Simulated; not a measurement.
Run report: LaNi2P2, single-point calculation

The run: single-point calculation of LaNi2P2 (I4mm, 5 atoms in the cell). Method and program: DFT r2SCAN, scalar-relativistic, plane waves, PAW, spin-polarised.

It belongs to a series of runs on one base structure; here: atom 4 (P) moved 0.08 A along z. Figures and captions count atoms from 1; the log counts them from 0 in places.

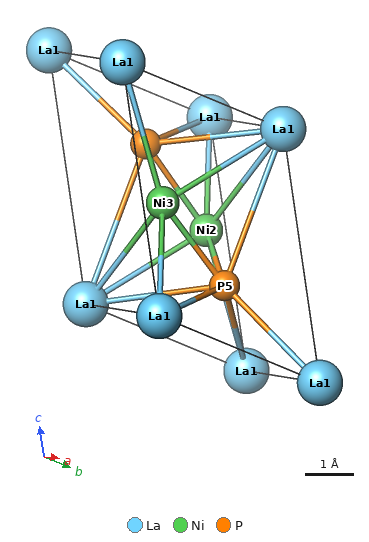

The input geometry (ball-and-stick view of the reduced cell, seen at an oblique angle; atoms are numbered from 1 in the order of the input).

**Results in brief**

| quantity | value |
| --- | --- |
| outcome | converged |
| space group (tolerance 0.01 Å) | I4mm (107) |
| electrons treated | 57 |
| free energy | −19478.8424 eV |
| Fermi energy | 14.827 eV |
| gap on the k-point mesh | none (metallic) |
| net moment of the cell | 0.00 μB |
| integrated absolute moment | 0.00 μB |
| pressure | −1.03 GPa |
| largest force (length of the vector) | 0.479 eV/Å |
| hardware | 4 threads of Arm Neoverse V2, 24 GiB of memory available, shared host |
| wall time | 54 s (CPU time 3.6 min) |
| peak memory | 1.1 GiB |

**Remarks**

The program warns: some starting moments were not kept; the state was not tested for a lower one.

**The input**
```yaml
crystal:
  lattice:
    - [-1.9946209793, 1.9946209793, 4.8611636917]
    - [1.9946209793, -1.9946209793, 4.8611636917]
    - [1.9946209793, 1.9946209793, -4.8611636917]
  atoms:
    - { symbol: La, position: [0.0, 0.0, 0.0] }
    - { symbol: Ni, position: [0.75, 0.25, 0.5], spin: 0.05 }
    - { symbol: Ni, position: [0.25, 0.75, 0.5], spin: 0.05 }
    - { symbol: P, position: [0.3734000494, 0.3734000494, 0.0] }
    - { symbol: P, position: [0.634828433, 0.634828433, 0.0] }
basis:
  ecutwfc: 500
  ecutrho_ratio: 4
kpoints:
  mp_grid: { grid: [10, 10, 10] }
hamiltonian:
  xc: r2scan
scf:
  occupations: { method: gaussian, width: 0.05 }
output:
  forces: true
  stress: true
  eigenvalues: true
  populations: true
  write_density: true
  write_potential: true
  elf: true
  volumetric_format: npy
magnetization:
  spin_polarized: true
checkpoint:
  read: start.run
  write: ck
  compress: false
  write_wavefunctions: false
  write_every: 100000
```

Launch command:
```bash
dft run input.yaml --threads 4 --pin off --max-ram 8192MiB --backend cpu --events-out ev --progress --plain --runs-dir out
```

**Log**
```
Warning: checkpoint.read: the run can stay near the saved state's solution: 1 site(s) moved relative to the saved geometry (max |Δs| = 8.228e-3 fractional); the SCF starts from the saved state under `checkpoint.density_extrapolation: transplant`, in force with no word given. A run without `checkpoint.read` takes nothing of the state. A lower free energy from it at the same positions (and U, V and field ramp, if any) shows a solution that this start missed, and an equal or higher one rules none out (checkpoint.read, Limitations, in the input reference)
La: projections on atomic orbitals take those of the free atom [Kr 4d10] 4f0 5s2 5p6 5d1 6s2, of charge +0.00 (hamiltonian.pseudopotentials.projection_atoms); the dataset's partial waves leave at most 1.9e-5 of an orbital's norm unspanned inside its sphere
Engine: dft, aarch64-unknown-linux-gnu
Pseudopotentials: kind: paw
Pseudopotential: La, paw, valence charge 11, recommended cutoff 500 eV (meta_gga), La.paw
Pseudopotential: Ni, paw, valence charge 18, recommended cutoff 500 eV (meta_gga), Ni.paw
Pseudopotential: P, paw, valence charge 5, recommended cutoff 500 eV (meta_gga), P.paw
Functional definition: r2SCAN
  parameter k0 = 0.174
  parameter k1 = 0.065
  parameter a1 = 4.9479
  exchange = r2scan_x(k0 = k0, k1 = k1, a1 = a1)
  correlation = r2scan_c
Crystal: 5 atoms, lattice volume = 77.361 Å³
Basis set: ecut = 500 eV, 1953 PW (Γ), exchange–correlation on 180×180×180 points (64 copies of the dense FFT grid, shifted against one another)
Bands: 35, of which v1, the nominal top of the filled ones, is band 29 counted from 1 (28 counted from 0)
Symmetry: 8 space group operations
Space group: I4mm (ITA 107), of the structure as read, at distance tolerance 4.3e-5 Å
Magnetic group: BNS 107.227 (UNI 887), of the structure as read, at distance tolerance 4.3e-5 Å
k-points: 102 of 1000 (time reversal used)
Non-local potential: La, projectors of the file, l = 0: 3, l = 1: 2, l = 2: 2, l = 3: 3
Non-local potential: Ni, projectors of the file, l = 0: 3, l = 1: 2, l = 2: 3, l = 3: 1
Non-local potential: P, projectors of the file, l = 0: 2, l = 1: 2, l = 2: 2
PAW form: soft (Blöchl's): semilocal exchange-correlation on the pseudo side does not see the compensation charge
PAW frozen core: La, regenerated for the run's functional (the file was generated under x = pbe(κ = 0.804, μ = 0.2195149727645171), c = pbe(β = 0.06672455060314922))
PAW frozen core: Ni, regenerated for the run's functional (the file was generated under x = pbe(κ = 0.804, μ = 0.2195149727645171), c = pbe(β = 0.06672455060314922))
PAW frozen core: P, regenerated for the run's functional (the file was generated under x = pbe(κ = 0.804, μ = 0.2195149727645171), c = pbe(β = 0.06672455060314922))
PAW one-centre angular grid: La, 974 points (default); XC on 160 Gauss nodes
PAW one-centre angular grid: Ni, 590 points (default); XC on 160 Gauss nodes
PAW one-centre angular grid: P, 302 points (default); XC on 160 Gauss nodes
Initial density: read from a saved state, or passed on in memory by an earlier SCF of this step, an earlier step, the calling program or the single point that the run made first, carried with its atoms to this geometry
Starting moments: Σ|m| = 0.1 μB on 2 of 5 sites; this step starts from the density that it was given
Initial wavefunctions: pseudopotential atomic-orbital guess
Functional: x = r2scan, c = r2scan; τ floored in thin density (d = 2e-4 eV/Å³)
iter 1 solved again at ethr=2.55e-5 eV; its pass at ethr=3.10e-3 eV (dr2=1.46e-2 eV) is discarded
SCF iter   1: F=—  HF=-19478.840398 eV  |F-HF|=—  |Δ(HF+E_count)|=         —  Δρ=2.42e-3 (↑2.42e-3 ↓2.42e-3)  dr2=1.05e-2  dr2_τ=1.80e-3  dr2_m=4.66e-14  M=0.000 μB ∫|m|=0.000 μB  β_m=0.30  ethr=2.55e-5  ⟨swp⟩=2.0  Hψ=44789  notcnv=0
preconditioner: auto → Kerker (q_TF=auto, 2.593 Å⁻¹)  [metal: Δε(μ)=0.010 eV  Ē_g=8.219 eV  σ=0.050 eV  W_gap=0.12  n_scr=32 (ndim 8)  ℏωp=26.4 eV  f_vac=0.000  D(μ)=2.02/eV (n_scr^D=10)]
spin=Collinear: Kerker preconditioning applied to the charge; magnetization (m = ρ↑ − ρ↓) channel mixes plain (no charge-response kernel on spin).
SCF iter   2: F=—  HF=-19478.842330 eV  |F-HF|=—  |Δ(HF+E_count)|=   1.93e-3  Δρ=1.45e-3 (↑1.45e-3 ↓1.45e-3)  dr2=5.64e-3  dr2_τ=4.04e-5  dr2_m=5.95e-14  M=0.000 μB ∫|m|=0.000 μB  β_m=0.30  ethr=1.83e-5  ⟨swp⟩=2.0  Hψ=11108  notcnv=0  κ⁻¹=1.0e0(r=1)
SCF iter   3: F=—  HF=-19478.842215 eV  |F-HF|=—  |Δ(HF+E_count)|=   1.15e-4  Δρ=1.14e-3 (↑1.14e-3 ↓1.14e-3)  dr2=2.96e-3  dr2_τ=2.13e-5  dr2_m=7.55e-14  M=0.000 μB ∫|m|=0.000 μB  β_m=0.30  ethr=9.89e-6  ⟨swp⟩=1.3  Hψ=7207  notcnv=0  κ⁻¹=6.7e-2(r=2)
SCF iter   4: F=—  HF=-19478.842278 eV  |F-HF|=—  |Δ(HF+E_count)|=   6.30e-5  Δρ=4.10e-4 (↑4.10e-4 ↓4.10e-4)  dr2=6.72e-4  dr2_τ=3.00e-6  dr2_m=2.01e-13  M=0.000 μB ∫|m|=0.000 μB  β_m=1.20  ethr=5.20e-6  ⟨swp⟩=2.3  Hψ=9360  notcnv=0  κ⁻¹=3.1e-2(r=3)
SCF iter   5: F=—  HF=-19478.842358 eV  |F-HF|=—  |Δ(HF+E_count)|=   8.00e-5  Δρ=2.60e-4 (↑2.60e-4 ↓2.60e-4)  dr2=9.82e-5  dr2_τ=8.36e-7  dr2_m=2.64e-13  M=0.000 μB ∫|m|=0.000 μB  β_m=0.30  ethr=1.18e-6  ⟨swp⟩=2.0  Hψ=10460  notcnv=0  κ⁻¹=5.4e-4(r=4)
SCF iter   6: F=—  HF=-19478.842396 eV  |F-HF|=—  |Δ(HF+E_count)|=   3.72e-5  Δρ=6.01e-5 (↑6.01e-5 ↓6.01e-5)  dr2=6.26e-6  dr2_τ=7.09e-8  dr2_m=2.19e-12  M=-0.000 μB ∫|m|=0.000 μB  β_m=0.86  ethr=1.72e-7  ⟨swp⟩=2.0  Hψ=10197  notcnv=0  κ⁻¹=3.5e-5(r=5)
SCF iter   7: F=—  HF=-19478.842397 eV  |F-HF|=—  |Δ(HF+E_count)|=   1.53e-6  Δρ=4.14e-5 (↑4.14e-5 ↓4.14e-5)  dr2=2.50e-6  dr2_τ=2.85e-8  dr2_m=6.62e-13  M=0.000 μB ∫|m|=0.000 μB  β_m=0.30  ethr=1.10e-8  ⟨swp⟩=2.3  Hψ=12342  notcnv=0  κ⁻¹=2.3e-5(r=6)
SCF iter   8: F=—  HF=-19478.842399 eV  |F-HF|=—  |Δ(HF+E_count)|=   1.55e-6  Δρ=1.66e-5 (↑1.66e-5 ↓1.66e-5)  dr2=6.66e-7  dr2_τ=2.10e-9  dr2_m=3.06e-13  M=0.000 μB ∫|m|=0.000 μB  β_m=0.30  ethr=4.39e-9  ⟨swp⟩=2.0  Hψ=10843  notcnv=0  κ⁻¹=2.6e-6(r=7)
SCF iter   9: F=—  HF=-19478.842399 eV  |F-HF|=—  |Δ(HF+E_count)|=   1.93e-8  Δρ=9.57e-6 (↑9.57e-6 ↓9.56e-6)  dr2=2.27e-7  dr2_τ=7.58e-10  dr2_m=1.46e-13  M=0.000 μB ∫|m|=0.000 μB  β_m=0.35  ethr=1.17e-9  ⟨swp⟩=1.0  Hψ=7140  notcnv=0  κ⁻¹=9.2e-7(r=8)
SCF iter  10: F=—  HF=-19478.842399 eV  |F-HF|=—  |Δ(HF+E_count)|=   1.98e-8  Δρ=9.71e-6 (↑9.71e-6 ↓9.70e-6)  dr2=2.04e-7  dr2_τ=2.75e-10  dr2_m=2.16e-14  M=0.000 μB ∫|m|=0.000 μB  β_m=0.36  ethr=1.75e-10  ⟨swp⟩=10.9  Hψ=52972  notcnv=0  κ⁻¹=2.7e-7(r=8)
SCF iter  11: F=-19478.842399 eV  HF=-19478.842399 eV  |F-HF|=5.10e-8  |Δ(HF+E_count)|=   9.65e-9  Δρ=5.97e-6 (↑5.97e-6 ↓5.97e-6)  dr2=8.57e-8  dr2_τ=1.24e-10  dr2_m=8.05e-15  M=0.000 μB ∫|m|=0.000 μB  ethr=1.75e-10  ⟨swp⟩=6.9  Hψ=44936  notcnv=0
SCF 1 converged in 11 iterations: F = -19478.842399 eV  dr2 = 8.57e-8
  greatest PAW one-centre occupation: 1.001 electrons in one spin orbital (limit 2), on the Ni atom at site 2 (counted from 0), in its partial waves of l = 1
```

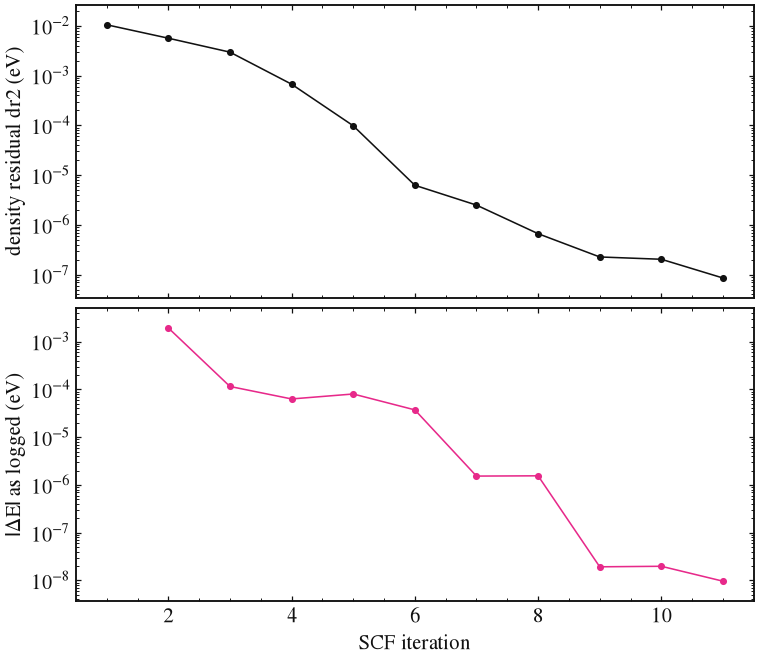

Convergence of the self-consistent field: density residual dr2 and size of the energy change against the SCF iteration. The residual falls at every step.

```
WARN: the starting moments were not kept: the SCF closed with an absolute magnetisation of 3.8e-8 μB, where they sum to 0.1 μB in size (2 sites). That is at most 0.1 of that sum. Measured as dr2_m measures the in/out step, that magnetisation stands 4.7e-16 eV from none, at or under the dr2_threshold of 1.0e-7 eV: it is no larger than a step whose dr2_m would equal this threshold. The system may hold no moment; this SCF shows only that its start led to no more than that. This SCF took its magnetisation from a saved state (the deck's checkpoint.read, a session's seed or a resume), or from the single point or search that the run made first, and not from the starting moments. Where the run's atoms have moved since that state, how it is taken is a key of its own (checkpoint.density_extrapolation: follow_atoms, where typed, takes the whole of its magnetisation to them with its atoms, but for some exceptions; the density_extrapolation keyword of a session's seed is the same key). To be rid of a resumed run's state, run its deck in a fresh run directory. To be rid of the state of a single point that the run made first, give starting moments in the input or, where a deck that gives them still makes one, type scf.lower_state_search: off. To try another start, run it without that state.
this state was not tested for a lower state beside it, because the mixer in use, unlike msr1, does not test its closes by its own steps (another_mixer; see scf.mixing.algorithm and scf.lower_state_search)
SCF converged after 11 iterations
Magnetization: 0.0000 μB (28.5000 up, 28.5000 down)
Absolute magnetization: 0.0000 μB (∫|ρ↑−ρ↓|, with the PAW one-centre terms)
Spin contamination: 0.0000 ħ² per cell (⟨S²⟩ above its minimum at these occupations)
Per-site moments (μB) at R_I (Å): [(-1.2168083724641601e-9, 1.269535883360923), (7.861062798879027e-9, 0.9435635079283247), (7.861062748755743e-9, 0.9435635079283247), (2.723831765408577e-9, 0.9601488932840468), (-5.055244896941003e-10, 0.9435635079283247)]
Free energy (F): -19478.842399 eV
Harris-Foulkes:  -19478.842399 eV  (|F-HF|=5.10e-8)
Internal energy: -19478.839845 eV  (E = F + TS)
E sigma→0 (E₀):  -19478.841122 eV
Entropy (-TS):   -0.002554 eV (-0.511 meV/atom)
Fermi energy:    14.826999 eV
--- Per-component energies (eV) ---
  E_band       = -672.732185
  E_kinetic    = 908.892665
  E_local      = -10039.429058  (includes V_loc(G=0)·N_el)
  E_nonlocal   = 1448.353573
  E_hartree    = 4362.395887
  E_xc         = -410.786690
  E_vxc        = -530.701854  (∫ρ·V_xc dr)
  E_paw        = -9886.466891  (= ΣΔE_a)
  E_vpaw       = -1216.269889  (= ΣTr[D̂ρ^β])
  E_aug_tail   = 0.000435  (compensation charges beyond the density's cutoff)
  E_vtau       = 31.592101  (kinetic-family band-sum trace: ∫τ·v_τ [+ j·A + Jᵃ·Aᵃ] dr)
  E_ewald      = -5861.086457
  E_core_change = -0.713309  (= ΣΔE_core)
  E_smearing   = -0.002554  (= −TS)
  E_closure    = 0.000000  (closes the sum)
  Σ components = -19478.842399   (vs F -19478.842399, Δ=0.00e0)
--- Forces (eV/Å), atoms counted from 1 ---
  atom   1  La    -0.00000000     0.00000000     0.10902411
  atom   2  Ni     0.00000000     0.00000000     0.11498949
  atom   3  Ni    -0.00000000     0.00000000     0.11498949
  atom   4  P     -0.00000000    -0.00000000    -0.47879529
  atom   5  P      0.00000000     0.00000000     0.13986756
  max |Σ_I F_I| component: 7.54e-5 eV/Å
--- Stress (GPa, compression-positive) ---
       -0.663592       0.000000       0.000000
        0.000000      -0.663592       0.000000
        0.000000       0.000000      -1.764624
  P = ⅓ Tr σ = -1.0306 GPa (-10.306 kbar)
--- Band table (eV; the first three rows and the last of 204) ---
  k-point 0 ↑: bands = ["-92.0830", "-92.0790", "-51.0864", "-51.0809", "-51.0189", "-51.0189", "-50.9693", "-50.9693", "-18.5393", "-2.1147", "-1.8076", "-1.8076", "1.0813", "4.5022", "7.5347", "10.5497", "10.5497", "10.8636", "10.8636", "11.6041", "11.8292", "12.6991", "12.8773", "13.1789", "13.1789", "13.2881", "13.8374", "13.9106", "15.0965", "15.0965", "16.7546", "17.7281", "17.8538", "17.9608", "17.9608"]
  k-point 1 ↑: bands = ["-92.0828", "-92.0792", "-51.0862", "-51.0811", "-51.0199", "-51.0167", "-50.9717", "-50.9685", "-18.5309", "-2.0925", "-1.9564", "-1.8566", "1.3647", "4.4182", "7.6976", "10.1664", "10.4070", "10.6122", "10.9823", "11.7097", "11.9401", "12.6951", "12.8415", "13.1066", "13.1370", "13.1780", "13.8093", "13.9983", "14.6284", "15.5568", "17.0942", "17.7047", "17.8796", "17.9285", "17.9363"]
  k-point 2 ↑: bands = ["-92.0823", "-92.0797", "-51.0854", "-51.0818", "-51.0225", "-51.0108", "-50.9776", "-50.9660", "-18.5091", "-2.2094", "-2.0386", "-1.9820", "1.9298", "4.2572", "7.9253", "9.5749", "9.6338", "10.6916", "11.2011", "11.8767", "12.1385", "12.6630", "12.6919", "12.9523", "13.0060", "13.0519", "13.8037", "14.0880", "14.2257", "16.5462", "17.3658", "17.6166", "17.7664", "17.7699", "17.8333"]
  k-point 101 ↓: bands = ["-92.0830", "-92.0790", "-51.0864", "-51.0809", "-51.0190", "-51.0190", "-50.9693", "-50.9693", "-18.5352", "-2.4092", "-1.8105", "-1.8105", "2.1975", "3.0658", "9.1925", "10.4310", "10.4310", "10.7749", "10.7749", "11.3281", "11.6414", "11.8005", "13.3443", "13.5822", "13.5822", "13.9105", "14.0943", "14.9971", "15.5948", "16.5704", "16.5704", "16.9639", "17.2507", "17.2507", "17.5526"]
--- Löwdin populations: 5 sites ---
  site symbol       q [e]    m [muB]
     0     La     11.0815    -0.0000
     1     Ni     17.4895     0.0000
     2     Ni     17.4895     0.0000
     3      P      5.2009     0.0000
     4      P      5.1887     0.0000
  spilling = 0.009647 (of n_electrons = 57.000000)
```

**File populations.tsv**
```
# site	symbol	l	j	q_up	q_dn
# orbitals = lowdin
# n_electrons = 57.000000
# spilling = 0.009647
# projection_atom_La: [Kr 4d10] 4f0 5s2 5p6 5d1 6s2
0	La	0_5S	-	0.974850	0.974850
0	La	0_6S	-	0.234886	0.234886
0	La	1_5P	-	2.985219	2.985219
0	La	2_5D	-	1.222982	1.222982
0	La	3_4F	-	0.122802	0.122802
1	Ni	0_3S	-	0.995374	0.995374
1	Ni	0_4S	-	0.273847	0.273847
1	Ni	1_3P	-	2.997857	2.997857
1	Ni	2_3D	-	4.477666	4.477666
2	Ni	0_3S	-	0.995374	0.995374
2	Ni	0_4S	-	0.273847	0.273847
2	Ni	1_3P	-	2.997857	2.997857
2	Ni	2_3D	-	4.477666	4.477666
3	P	0_3S	-	0.741661	0.741661
3	P	1_3P	-	1.858807	1.858807
4	P	0_3S	-	0.739588	0.739588
4	P	1_3P	-	1.854782	1.854782
```

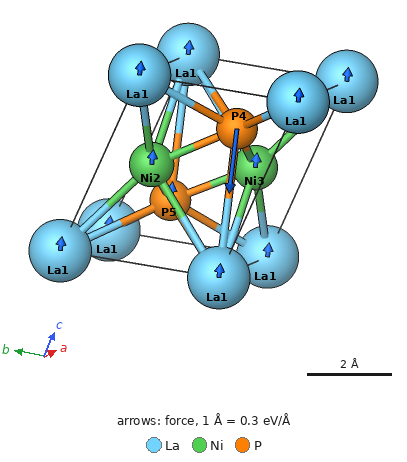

Forces on the atoms as blue arrows (ball-and-stick view of the reduced cell, seen at an oblique angle; atoms are numbered from 1 in the order of the input). The largest act on P4 (0.48 eV/Å). The geometry is not a stationary point of this energy.

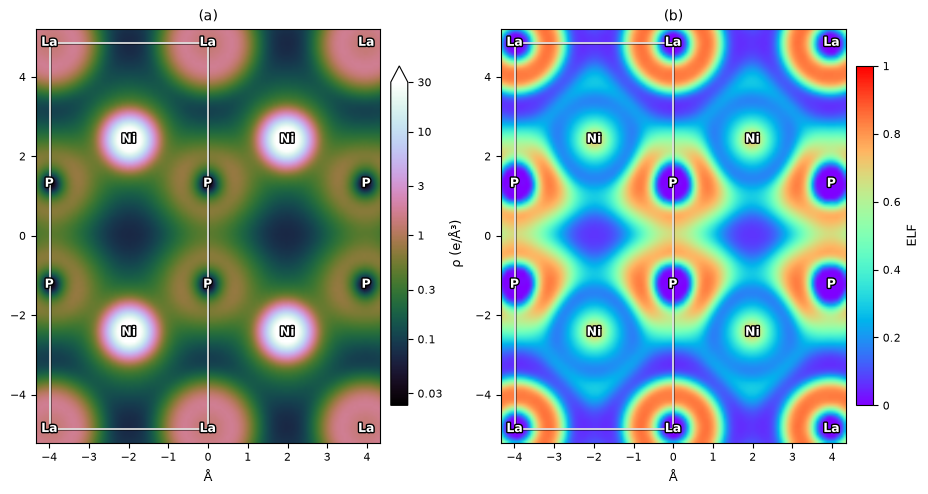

(a) valence pseudo-density; (b) ELF on the (100) plane of the conventional cell. The section cuts through La, Ni and P sites. Ni–P (2.29 Å): ρ is about 0.53 e/Å³ halfway; the ELF is about 0.45 at the midpoint. La–Ni (3.14 Å): the density is about 0.16 e/Å³ at the midpoint; the ELF is about 0.10 at the midpoint; no shared electron pair. Ni–P (2.33 Å): ρ is about 0.49 e/Å³ halfway; the ELF is about 0.45 at the midpoint. La–P (3.55 Å): the density is about 0.11 e/Å³ at the midpoint; the ELF is about 0.10 at the midpoint; a polar contact without a shared pair, in a metal. Away from the nuclei the density in this plane falls to 0.07 e/Å³ at its lowest. The strong features right at La and Ni lie inside the PAW spheres (semicore, d or f shells) and say nothing about bonding. Core electrons are frozen (PAW), so the fields are smoothed inside the atomic spheres.

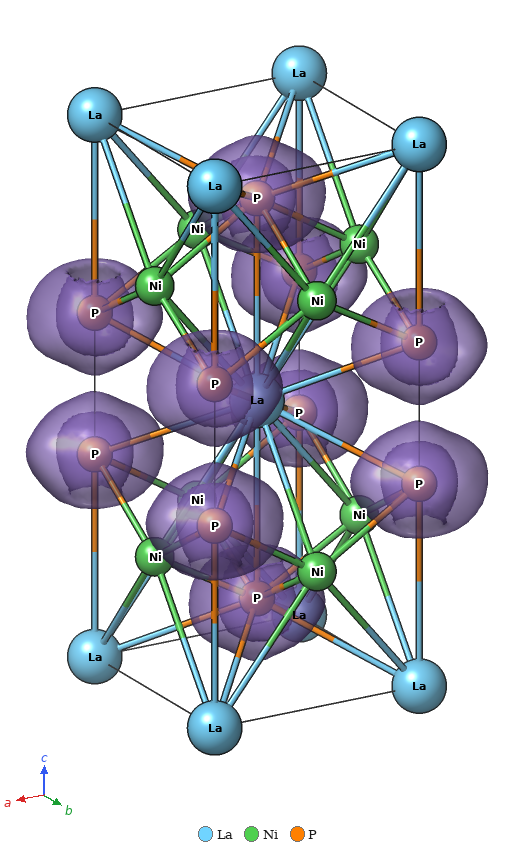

Isosurface of the ELF at 0.7 (purple), seen at an oblique angle. Only the valence region is drawn (cores and ρ < 0.01 e/Å³ removed). Sticks mark near contacts. The outline is the cell set on symmetry axes. Profiles from the grid: Ni–P (2.29 Å): the ELF is about 0.45 at the midpoint. La–P (3.08 Å): the ELF peaks at about 0.80 in the valence shell of P, 0.9 Å from its nucleus, and drops to about 0.10 between the two atoms; a polar contact without a shared pair, in a metal.
